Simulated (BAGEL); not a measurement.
**[C3H7]+ (SMILES C[CH+]C): B3LYP/cc-pVDZ (density fitting with qzvpp-jkfit)**

Aim: the energy change on altering one bond length of [C3H7]+ at B3LYP/cc-pVDZ (density fitting with qzvpp-jkfit), from 2 runs. 

Program for the calculation: BAGEL 1.2.2.

5 further runs of the same task are left out: 4 that didn't finish, 1 set aside as unsound or not needed. Runs told in other sessions of the task aren't counted.

## 1. Starting point

[C3H7]+ has 10 atoms, charge +1, and is taken as a singlet. SMILES: `C[CH+]C`. Geometry: relaxed at PBE0-D4/def2-TZVP.

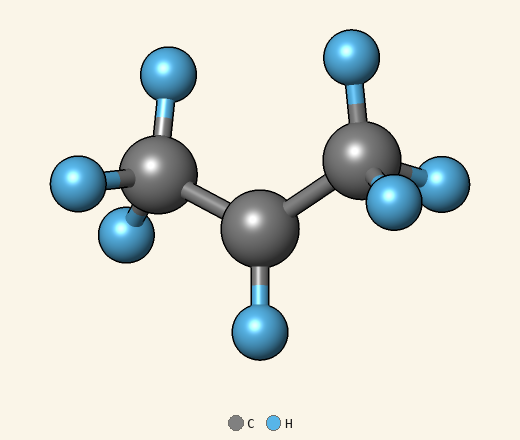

Viewed from a chosen angle; carbon grey, hydrogen blue.

## 2. The energy at B3LYP/cc-pVDZ (density fitting with qzvpp-jkfit)

The input, input.json:

```json
{ "bagel": [

{
  "title": "molecule",
  "basis": "cc-pvdz.json",
  "df_basis": "qzvpp-jkfit",
  "angstrom": true,
  "geometry": [
    { "atom": "C", "xyz": [   -0.816200,    0.873400,   -0.464500 ] },
    { "atom": "C", "xyz": [    0.173500,   -0.154700,   -0.422500 ] },
    { "atom": "C", "xyz": [    0.696200,   -0.765000,    0.757600 ] },
    { "atom": "H", "xyz": [   -1.706300,    0.291700,   -0.812700 ] },
    { "atom": "H", "xyz": [   -0.666300,    1.585500,   -1.282300 ] },
    { "atom": "H", "xyz": [   -1.064400,    1.329300,    0.491900 ] },
    { "atom": "H", "xyz": [    0.566100,   -0.506600,   -1.379700 ] },
    { "atom": "H", "xyz": [    0.930700,   -1.826500,    0.627300 ] },
    { "atom": "H", "xyz": [    0.174400,   -0.528000,    1.682600 ] },
    { "atom": "H", "xyz": [    1.712300,   -0.299100,    0.802300 ] }
  ]
},
{ "title": "ks", "xc_func": "b3lyp", "charge": 1 },
{ "title": "print", "file": "orbitals.molden", "orbitals": true }

]}
```

The basis set cc-pVDZ is read from a file made from the Basis Set Exchange's data (not shown).

On the command line:

```console
BAGEL_NUM_THREADS=1 BAGEL input.json > input.out
```

What it wrote:

```text
* using 1 threads per process

  ===============================================================
  ===============================================================

  *** Geometry ***

  { "atom" : "C", "xyz" : [     -1.542394,      1.650487,     -0.877778 ] },
  { "atom" : "C", "xyz" : [      0.327867,     -0.292341,     -0.798409 ] },
  { "atom" : "C", "xyz" : [      1.315627,     -1.445640,      1.431657 ] },
  { "atom" : "H", "xyz" : [     -3.224440,      0.551233,     -1.535780 ] },
  { "atom" : "H", "xyz" : [     -1.259125,      2.996161,     -2.423196 ] },
  { "atom" : "H", "xyz" : [     -2.011424,      2.512013,      0.929556 ] },
  { "atom" : "H", "xyz" : [      1.069774,     -0.957335,     -2.607255 ] },
  { "atom" : "H", "xyz" : [      1.758768,     -3.451585,      1.185425 ] },
  { "atom" : "H", "xyz" : [      0.329568,     -0.997775,      3.179653 ] },
  { "atom" : "H", "xyz" : [      3.235778,     -0.565217,      1.516127 ] },

  Number of auxiliary basis functions:      351

  Since a DF basis is specified, we compute 2- and 3-index integrals:
    o Being stored without compression. Storage requirement is 0.017 GB

  Number of basis functions:       77
  Number of electrons      :       25

    * METHOD: MOLECULE                             0.10

  *** Kohn-Sham DFT ***

    * Removing 18213 points whose weight is below 1.00e-10
    * Grid points: 130847

  === Nuclear Repulsion ===
    77.1491725434

       - DIIS with orbital gradients will be used.

  === KS iteration (b3lyp / cc-pvdz.json) ===
      0        -96.47008814          0.10930512           0.20
      1       -102.62180257          0.13287270           0.20
      2       -100.38223662          0.16949984           0.20
      3       -117.00991642          0.04931928           0.20
      4       -117.10191518          0.05299892           0.20
      5       -118.00241610          0.02523667           0.20
      6       -118.16811222          0.01115946           0.20
      7       -118.20987256          0.00270974           0.20
      8       -118.21198494          0.00110459           0.20
      9       -118.21237315          0.00039659           0.20
     10       -118.21243244          0.00002593           0.20
     11       -118.21243265          0.00000590           0.20
     12       -118.21243266          0.00000159           0.20
     13       -118.21243266          0.00000036           0.21
     14       -118.21243266          0.00000010           0.20
     15       -118.21243266          0.00000004           0.20
     16       -118.21243266          0.00000002           0.19
     17       -118.21243266          0.00000000           0.20
    * SCF iteration converged.

    * Permanent dipole moment:
           (   -0.111528,     0.101321,     0.273269) a.u.

    * METHOD: KS                                   4.12

    * METHOD: PRINT                                0.01

  ===============================================================
```

It took 4.5 s on 1 thread of Arm Neoverse V2, shared host; peak memory 0.43 GiB.

## 3. The distorted shape, same level

The input, input.json:

```json
{ "bagel": [

{
  "title": "molecule",
  "basis": "cc-pvdz.json",
  "df_basis": "qzvpp-jkfit",
  "angstrom": "true",
  "geometry": [
    { "atom": "C", "xyz": [      -0.886542,       1.191814,      -0.425414 ] },
    { "atom": "C", "xyz": [       0.103158,       0.163714,      -0.383414 ] },
    { "atom": "C", "xyz": [       0.625858,      -0.446586,       0.796686 ] },
    { "atom": "H", "xyz": [      -1.776642,       0.610114,      -0.773614 ] },
    { "atom": "H", "xyz": [      -0.736642,       1.903914,      -1.243214 ] },
    { "atom": "H", "xyz": [      -1.134742,       1.647714,       0.530986 ] },
    { "atom": "H", "xyz": [       0.495758,      -0.188186,      -1.340614 ] },
    { "atom": "H", "xyz": [       0.930700,      -1.826500,       0.627300 ] },
    { "atom": "H", "xyz": [       0.104058,      -0.209586,       1.721686 ] },
    { "atom": "H", "xyz": [       1.641958,       0.019314,       0.841386 ] }
  ]
},

{
  "title": "ks",
  "xc_func": "b3lyp",
  "charge": 1
},

{
  "title": "print",
  "file": "orbitals.molden",
  "orbitals": "true"
}

]}
```

The basis set cc-pVDZ is read from a file made from the Basis Set Exchange's data (not shown).

On the command line:

```console
BAGEL_NUM_THREADS=1 BAGEL input.json > input.out
```

What it wrote:

```text
* using 1 threads per process

  ===============================================================
  ===============================================================

  *** Geometry ***

  { "atom" : "C", "xyz" : [     -1.675322,      2.252202,     -0.803916 ] },
  { "atom" : "C", "xyz" : [      0.194940,      0.309375,     -0.724547 ] },
  { "atom" : "C", "xyz" : [      1.182700,     -0.843925,      1.505518 ] },
  { "atom" : "H", "xyz" : [     -3.357367,      1.152948,     -1.461919 ] },
  { "atom" : "H", "xyz" : [     -1.392052,      3.597876,     -2.349334 ] },
  { "atom" : "H", "xyz" : [     -2.144352,      3.113728,      1.003418 ] },
  { "atom" : "H", "xyz" : [      0.936847,     -0.355620,     -2.533393 ] },
  { "atom" : "H", "xyz" : [      1.758768,     -3.451585,      1.185425 ] },
  { "atom" : "H", "xyz" : [      0.196641,     -0.396060,      3.253515 ] },
  { "atom" : "H", "xyz" : [      3.102851,      0.036498,      1.589989 ] },

  Number of auxiliary basis functions:      351

  Since a DF basis is specified, we compute 2- and 3-index integrals:
    o Being stored without compression. Storage requirement is 0.017 GB

  Number of basis functions:       77
  Number of electrons      :       25

    * METHOD: MOLECULE                             0.10

  *** Kohn-Sham DFT ***

    * Removing 17793 points whose weight is below 1.00e-10
    * Grid points: 131267

  === Nuclear Repulsion ===
    76.1204214360

       - DIIS with orbital gradients will be used.

  === KS iteration (b3lyp / cc-pvdz.json) ===
      0        -95.91736763          0.10800933           0.20
      1       -100.24547466          0.13250499           0.20
      2        -96.12705536          0.12840214           0.20
      3       -114.72334404          0.07955621           0.19
      4       -117.99604494          0.02250722           0.20
      5       -118.08081119          0.01589557           0.20
      6       -118.12630636          0.01181604           0.20
      7       -118.16165331          0.00645200           0.20
      8       -118.17726869          0.00092793           0.20
      9       -118.17755031          0.00020899           0.20
     10       -118.17756699          0.00002963           0.20
     11       -118.17756733          0.00000742           0.20
     12       -118.17756735          0.00000202           0.20
     13       -118.17756735          0.00000094           0.19
     14       -118.17756735          0.00000020           0.20
     15       -118.17756735          0.00000008           0.19
     16       -118.17756735          0.00000003           0.20
     17       -118.17756735          0.00000001           0.19
    * SCF iteration converged.

    * Permanent dipole moment:
           (   -0.140015,     0.188097,     0.246110) a.u.

    * METHOD: KS                                   4.05

    * METHOD: PRINT                                0.01

  ===============================================================
```

Run time: 4.5 s. Hardware: 1 thread of Arm Neoverse V2, shared host; peak memory 0.44 GiB.

## 4. Outcome

At B3LYP/cc-pVDZ (density fitting with qzvpp-jkfit):

| quantity | value |
| --- | --- |
| first shape: total energy | -118.21243 Eh |
| first shape: HOMO energy | -16.48 eV |
| first shape: LUMO energy | -9.38 eV |
| first shape: HOMO–LUMO gap | 7.10 eV |
| distorted shape: total energy | -118.17757 Eh |
| distorted shape: HOMO energy | -15.66 eV |
| distorted shape: LUMO energy | -9.35 eV |
| distorted shape: HOMO–LUMO gap | 6.31 eV |
| energy change with the C3–H8 bond stretched from 1.095 to 1.423 Å | 0.949 eV |

With the C3–H8 bond stretched from 1.095 to 1.423 Å the energy rises by 0.95 eV (91.5 kJ/mol). The first shape isn't relaxed at this level, so the change isn't measured from a minimum.
